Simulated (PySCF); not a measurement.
Geometry relaxation, with input and output: C$_{3}$H$_{10}$O$_{2}$Si

System: C$_{3}$H$_{10}$O$_{2}$Si, SMILES CC(O)(O)C[SiH3].
Method: PBE0-D3(BJ)/def2-SVP geometry optimisation, gas phase (PySCF 2.14.0).

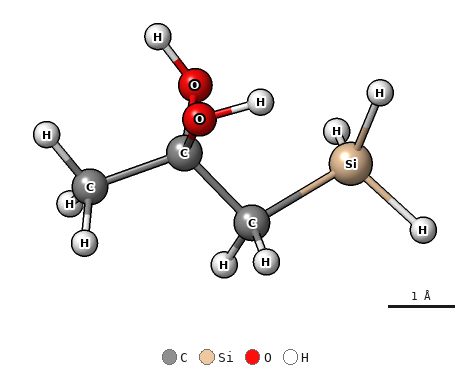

Fig. 1: The structure as given in the input (ball-and-stick view, seen at a tilt).

### The input
```
{"job": {"xc": "PBE0", "basis": "def2-SVP", "d3": "d3bj", "grid": 2, "kind": "geom", "shake": 0.01}, "charge": 0, "multiplicity": 1}
C      0.143611     0.521416    -0.331927
C      0.823236     0.828835    -1.663675
C     -0.453214    -0.871186    -0.249745
Si    -0.519199    -1.342702     1.596075
O      1.016607     0.652392     0.741058
O     -0.892591     1.517753    -0.208553
H      0.160425     0.624550    -2.483488
H      1.728879     0.213874    -1.753539
H      1.114732     1.887212    -1.684642
H     -1.394885    -0.909389    -0.745691
H      0.228512    -1.557896    -0.746351
H      0.763509    -1.648140     2.164412
H     -1.444199    -2.520812     1.654785
H     -1.232615    -0.271370     2.362032
H      1.362159     1.547675     0.790281
H     -1.416418     1.316474     0.581115
```

The first line tells a small driver script what to run in PySCF; the rest is the geometry in Å.

Machine: 1 CPU thread, shared host.

Launch command:
```bash
OMP_NUM_THREADS=1 python <driver script> task.json out
```

### The program's output
```
step   0  E = -559.56685671  max force = 0.029862
step   1  E = -559.57357089  max force = 0.003346
step   2  E = -559.57383085  max force = 0.001195
step   3  E = -559.57396836  max force = 0.001427
step   4  E = -559.57405297  max force = 0.001212
step   5  E = -559.57411207  max force = 0.001026
step   6  E = -559.57413380  max force = 0.000475
step   7  E = -559.57414418  max force = 0.000404
optimisation converged
```

### Trajectory as extended XYZ (Å, eV, eV/Å), 8 frames, from step=0 to step=7
```
16
Properties=species:S:1:pos:R:3:forces:R:3 step=0 energy=-15226.58974
C     0.1436    0.5214   -0.3319   -1.2170   1.5210  -0.6073
C     0.8232    0.8288   -1.6637    0.5349   0.0066   1.0454
C    -0.4532   -0.8712   -0.2497    1.4485   0.3198   1.2147
Si   -0.5192   -1.3427    1.5961   -1.5356   0.0747  -0.7451
O     1.0166    0.6524    0.7411    0.4460  -0.4846   0.3332
O    -0.8926    1.5177   -0.2086    0.5287  -0.5762  -0.1188
H     0.1604    0.6246   -2.4835   -0.5346  -0.1062  -0.6853
H     1.7289    0.2139   -1.7535   -0.0001  -0.0429  -0.0657
H     1.1147    1.8872   -1.6846   -0.0214   0.0909  -0.0702
H    -1.3949   -0.9094   -0.7457   -1.0993  -0.0364  -0.5217
H     0.2285   -1.5579   -0.7463    0.2010  -0.4961  -0.2031
H     0.7635   -1.6481    2.1644    0.8843  -0.3006   0.4357
H    -1.4442   -2.5208    1.6548    0.1316  -0.1527   0.1769
H    -1.2326   -0.2714    2.3620    0.1011   0.0437   0.0618
H     1.3622    1.5477    0.7903   -0.0675   0.2182  -0.1462
H    -1.4164    1.3165    0.5811    0.1995  -0.0791  -0.1044
16
Properties=species:S:1:pos:R:3:forces:R:3 step=1 energy=-15226.77244
C     0.1579    0.5803   -0.3296    0.1563  -0.1633   0.0257
C     0.7878    0.8545   -1.6838   -0.0341  -0.0139  -0.0552
C    -0.3912   -0.8449   -0.2049    0.0176  -0.0343   0.0105
Si   -0.6210   -1.4091    1.5919   -0.0203   0.1465  -0.0637
O     1.1192    0.7077    0.6961   -0.0477  -0.0099  -0.0265
O    -0.8513    1.5260   -0.1663   -0.1721   0.1152   0.1083
H     0.0792    0.6450   -2.4988    0.0104   0.0332   0.0341
H     1.6818    0.2308   -1.8131    0.0014  -0.0187  -0.0076
H     1.0774    1.9147   -1.7468   -0.0036   0.0072  -0.0088
H    -1.3493   -0.8989   -0.7463    0.0694  -0.0362  -0.0317
H     0.3027   -1.5557   -0.6837   -0.0473  -0.0262   0.0049
H     0.6724   -1.7389    2.2399    0.0801  -0.0158   0.0743
H    -1.4840   -2.6290    1.6397   -0.0358  -0.0162  -0.0609
H    -1.3242   -0.3429    2.3778    0.0057  -0.0019   0.0116
H     1.4301    1.6213    0.6837    0.0041   0.0012   0.0091
H    -1.2993    1.3273    0.6669    0.0158   0.0332  -0.0240
16
Properties=species:S:1:pos:R:3:forces:R:3 step=2 energy=-15226.77952
C     0.1643    0.5726   -0.3286    0.0614  -0.0488   0.0243
C     0.7784    0.8581   -1.6886   -0.0291   0.0270   0.0068
C    -0.3762   -0.8546   -0.2077   -0.0007   0.0225   0.0060
Si   -0.6237   -1.3947    1.5900   -0.0054   0.0060  -0.0037
O     1.1303    0.6958    0.6919   -0.0174   0.0003  -0.0395
O    -0.8504    1.5178   -0.1464   -0.0216   0.0068  -0.0062
H     0.0579    0.6587   -2.4940   -0.0081   0.0145   0.0076
H     1.6696    0.2337   -1.8363   -0.0105  -0.0088  -0.0003
H     1.0674    1.9190   -1.7474    0.0057  -0.0007  -0.0035
H    -1.3271   -0.9171   -0.7586    0.0154  -0.0247  -0.0229
H     0.3190   -1.5700   -0.6766    0.0041   0.0009   0.0123
H     0.6598   -1.7234    2.2700   -0.0083   0.0033   0.0174
H    -1.4927   -2.6134    1.6175   -0.0104   0.0034  -0.0093
H    -1.3400   -0.3241    2.3580    0.0081   0.0026   0.0038
H     1.4378    1.6107    0.6873   -0.0011   0.0013   0.0033
H    -1.2861    1.3192    0.6925    0.0179  -0.0056   0.0039
16
Properties=species:S:1:pos:R:3:forces:R:3 step=3 energy=-15226.78326
C     0.1774    0.5635   -0.3283   -0.0126   0.0466   0.0038
C     0.7636    0.8672   -1.6958   -0.0020   0.0042   0.0057
C    -0.3538   -0.8659   -0.2077    0.0055   0.0335   0.0036
Si   -0.6357   -1.3838    1.5904   -0.0107  -0.0734   0.0011
O     1.1545    0.6870    0.6794    0.0157  -0.0111  -0.0168
O    -0.8426    1.5018   -0.1243    0.0188  -0.0266  -0.0188
H     0.0236    0.6806   -2.4858   -0.0100   0.0017  -0.0100
H     1.6494    0.2424   -1.8712   -0.0047  -0.0026  -0.0110
H     1.0520    1.9286   -1.7486    0.0094  -0.0090   0.0098
H    -1.2945   -0.9408   -0.7734   -0.0117  -0.0081  -0.0125
H     0.3495   -1.5830   -0.6611    0.0375   0.0097   0.0253
H     0.6269   -1.7080    2.3144   -0.0323   0.0103  -0.0179
H    -1.5114   -2.5991    1.5998    0.0045   0.0148   0.0228
H    -1.3685   -0.3048    2.3306    0.0075   0.0120  -0.0010
H     1.4534    1.6047    0.6802   -0.0054  -0.0011  -0.0052
H    -1.2555    1.2978    0.7245   -0.0095  -0.0011   0.0209
16
Properties=species:S:1:pos:R:3:forces:R:3 step=4 energy=-15226.78556
C     0.1881    0.5587   -0.3272   -0.0623   0.0586   0.0108
C     0.7495    0.8736   -1.7025   -0.0082  -0.0012   0.0037
C    -0.3324   -0.8738   -0.2058   -0.0115   0.0076  -0.0042
Si   -0.6502   -1.3799    1.5898   -0.0184  -0.0613  -0.0050
O     1.1782    0.6820    0.6661    0.0233   0.0034  -0.0008
O    -0.8365    1.4898   -0.1036    0.0542  -0.0383  -0.0236
H    -0.0082    0.6998   -2.4786   -0.0049   0.0002  -0.0101
H     1.6283    0.2466   -1.9041   -0.0051  -0.0001  -0.0033
H     1.0416    1.9340   -1.7494    0.0125  -0.0033   0.0072
H    -1.2625   -0.9621   -0.7873   -0.0108  -0.0022  -0.0070
H     0.3852   -1.5878   -0.6413    0.0388   0.0159   0.0275
H     0.5930   -1.6948    2.3494   -0.0157   0.0035  -0.0225
H    -1.5290   -2.5926    1.5921    0.0056   0.0128   0.0247
H    -1.3961   -0.2913    2.3033    0.0058   0.0104   0.0006
H     1.4699    1.6019    0.6682    0.0005   0.0010  -0.0040
H    -1.2307    1.2841    0.7539   -0.0037  -0.0068   0.0060
16
Properties=species:S:1:pos:R:3:forces:R:3 step=5 energy=-15226.78717
C     0.1954    0.5568   -0.3252   -0.0527   0.0437  -0.0030
C     0.7363    0.8776   -1.7074   -0.0009  -0.0075  -0.0066
C    -0.3149   -0.8794   -0.2023   -0.0186  -0.0103  -0.0064
Si   -0.6650   -1.3803    1.5886   -0.0117  -0.0123   0.0016
O     1.1980    0.6827    0.6544    0.0152   0.0010   0.0111
O    -0.8304    1.4819   -0.0883    0.0335  -0.0258  -0.0015
H    -0.0358    0.7161   -2.4723   -0.0001   0.0010  -0.0030
H     1.6066    0.2459   -1.9294   -0.0001  -0.0001  -0.0015
H     1.0363    1.9360   -1.7502    0.0090  -0.0012   0.0030
H    -1.2335   -0.9815   -0.8002    0.0026   0.0003  -0.0057
H     0.4206   -1.5869   -0.6184    0.0230   0.0134   0.0191
H     0.5644   -1.6865    2.3719    0.0029  -0.0055  -0.0138
H    -1.5458   -2.5904    1.5910    0.0008   0.0052   0.0106
H    -1.4185   -0.2826    2.2815    0.0046   0.0020   0.0026
H     1.4851    1.6041    0.6537    0.0001  -0.0022  -0.0048
H    -1.2105    1.2748    0.7754   -0.0075  -0.0018  -0.0016
16
Properties=species:S:1:pos:R:3:forces:R:3 step=6 energy=-15226.78776
C     0.1953    0.5578   -0.3246   -0.0244   0.0062  -0.0064
C     0.7323    0.8776   -1.7089   -0.0014  -0.0030  -0.0017
C    -0.3105   -0.8801   -0.2004   -0.0211  -0.0132  -0.0086
Si   -0.6702   -1.3811    1.5888    0.0008   0.0167   0.0041
O     1.2018    0.6846    0.6512    0.0064   0.0062   0.0091
O    -0.8304    1.4805   -0.0853    0.0100  -0.0039   0.0048
H    -0.0434    0.7220   -2.4715    0.0009   0.0024   0.0018
H     1.5983    0.2417   -1.9358   -0.0004  -0.0007   0.0014
H     1.0392    1.9341   -1.7506    0.0038   0.0004  -0.0006
H    -1.2231   -0.9886   -0.8064    0.0091  -0.0048  -0.0052
H     0.4353   -1.5827   -0.6066    0.0082   0.0047   0.0094
H     0.5583   -1.6869    2.3727    0.0076  -0.0088  -0.0038
H    -1.5527   -2.5892    1.5952   -0.0036   0.0003  -0.0008
H    -1.4215   -0.2801    2.2791    0.0031  -0.0012   0.0028
H     1.4889    1.6060    0.6470    0.0029   0.0001   0.0000
H    -1.2095    1.2726    0.7789   -0.0021  -0.0014  -0.0063
16
Properties=species:S:1:pos:R:3:forces:R:3 step=7 energy=-15226.78804
C     0.1932    0.5586   -0.3248    0.0048  -0.0116  -0.0076
C     0.7313    0.8767   -1.7092    0.0019  -0.0002   0.0005
C    -0.3100   -0.8806   -0.1997   -0.0121  -0.0012  -0.0046
Si   -0.6711   -1.3802    1.5897    0.0072   0.0208   0.0064
O     1.2002    0.6870    0.6510   -0.0024   0.0012   0.0042
O    -0.8324    1.4803   -0.0870   -0.0099   0.0071   0.0063
H    -0.0448    0.7248   -2.4720    0.0004   0.0019   0.0024
H     1.5948    0.2375   -1.9360    0.0000  -0.0011   0.0003
H     1.0433    1.9319   -1.7503   -0.0006   0.0003  -0.0015
H    -1.2187   -0.9934   -0.8107    0.0087  -0.0071  -0.0029
H     0.4421   -1.5803   -0.5990    0.0006   0.0002   0.0012
H     0.5599   -1.6912    2.3678    0.0045  -0.0073   0.0013
H    -1.5576   -2.5852    1.5998   -0.0052  -0.0009  -0.0048
H    -1.4158   -0.2767    2.2831    0.0025  -0.0017   0.0016
H     1.4885    1.6080    0.6445   -0.0002  -0.0004   0.0006
H    -1.2144    1.2712    0.7756   -0.0002   0.0002  -0.0034
```

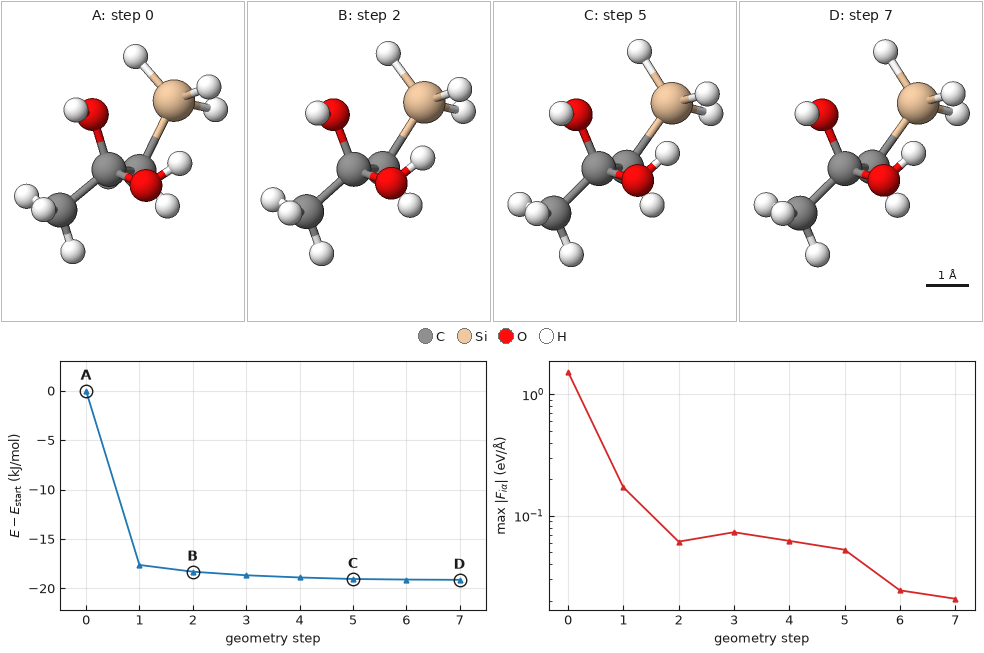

Fig. 2: Frames of the relaxation (ball-and-stick view, seen at a tilt) above the curves, on which the letters mark them (steps are counted from 0).

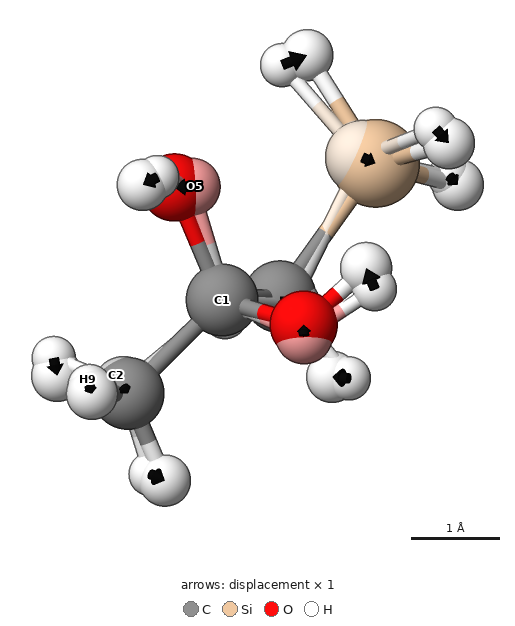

Fig. 3: Start (faint) and end (solid) with the displacements as black arrows, at true length (ball-and-stick view, seen at a tilt). The two geometries are laid on each other by the best rigid fit. The largest move after the best rigid fit is that of H12, 0.31 Å. Largest moves by element: H 0.31 Å, O 0.20 Å, Si 0.16 Å, C 0.16 Å. Distances before and after: Si4–H12 1.436 → 1.489 Å, C1–O6 1.443 → 1.399 Å, C3–H10 1.065 → 1.101 Å, C2–H7 1.074 → 1.099 Å. Among the angles that change: C1–C3–Si4 107.0° → 112.9°, C3–Si4–H13 104.7° → 109.4°, Si4–C3–H10 114.3° → 109.9°. The energy falls by 19.1 kJ/mol in 7 geometry steps. The largest force component goes from 1.5 to 0.021 eV/Å. (Atoms are counted from 1 in the order of the input.)

### Results in brief

| quantity | value |
| --- | --- |
| outcome | converged |
| total energy | −559.574144 hartree |
| dipole moment | 0.79 D |
| point group | C1 |
| wall time | 94 s |
| peak memory | 0.79 GiB |

Hardware used: one thread of AMD EPYC 7R43. The machine was shared with other jobs.
